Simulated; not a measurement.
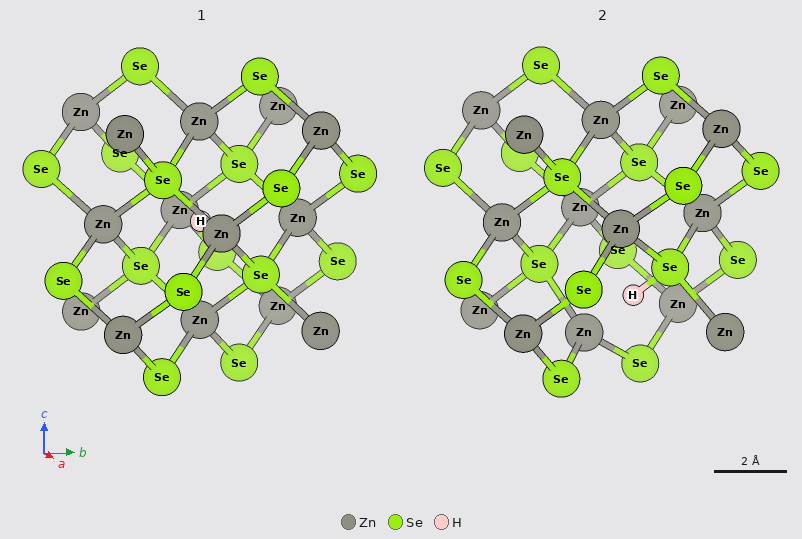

Two geometries of a defect cell of composition Zn₃₂Se₃₂H (cell charge +1), drawn at one scale. One is the start of a relaxation, the other its converged end. Style: ball-and-stick. Shown: the atoms within 5.0 Å of the atom that moves most (axes of the cell of the calculation (origin shifted)), slightly off an axis.

All numbers below come from DFT, PBEsol, PAW, plane waves. (plane-wave cutoff 420 eV; k-point mesh 1 × 1 × 1; mesh shifted by (0.25, 0.25, 0.25); no spin polarisation; atoms relaxed in a fixed cell; force threshold 0.03 eV/Å; at most 80 steps)

> Which geometry has the lower energy?

Structure 2 is the relaxed one. The H atom moves most: 2.27 Å along [1 1 −3]. By element the largest moves are H 2.27 Å, Zn 0.69 Å, Se 0.38 Å. The lattice vectors keep their values. Some distances before and after: Se–Zn 2.444 → 3.508 Å, H–Se 2.397 → 1.502 Å, Se–Zn 2.385 → 2.496 Å, Se–Zn 2.446 → 2.364 Å. New bonds form: H–Se (2.40 → 1.50 Å). Bonds break: Se–Zn (2.44 → 3.51 Å). Among the angles between lasting bonds that change: Zn–Se–Zn 109.5° → 93.1°, Se–Zn–Se 109.8° → 98.7°, Se–Zn–Se 109.4° → 98.7°. After 18 geometry steps the energy has fallen by 1.801 eV per cell of the calculation. The largest force component goes from 0.74 to 0.016 eV/Å. The forces were under the threshold at step 15, but the run went on from there. The run took 28 s on 1 × NVIDIA GB300 Max-Q with 8 threads of Arm Neoverse-V2, peak memory 2.3 GiB.

Limits of the set-up: the cell is charged, on a uniform background, and energies carry no finite-size correction.
